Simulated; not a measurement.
# SnGe seen along its three axes

SnGe in the hexagonal space group P6₃mc, a = 4.268 Å and c = 7.027 Å. Cell and atoms were relaxed with LDA.

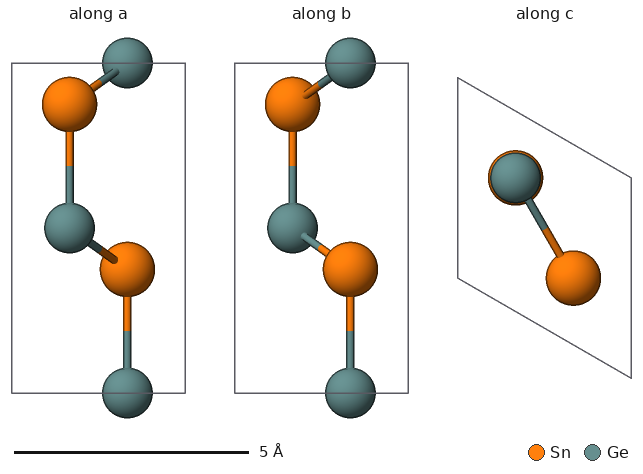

Down c the outline of the cell is a rhombus with angles of 60° and 120°, 4.27 Å on a side. The other two views show the cell's height c = 7.03 Å.

Atoms that lie behind one another merge in such a view: the 5 balls drawn show at 5 places down a, 5 places down b and 2 places down c.

This arrangement was built for the calculation; it isn't taken from a measured crystal.

Cost of the run (cell relaxation, LDA, SnGe, 4 atoms, k-mesh 12×12×6, cutoff 420 eV): 34 s of wall time on 4 threads of Arm Neoverse V2, shared host.
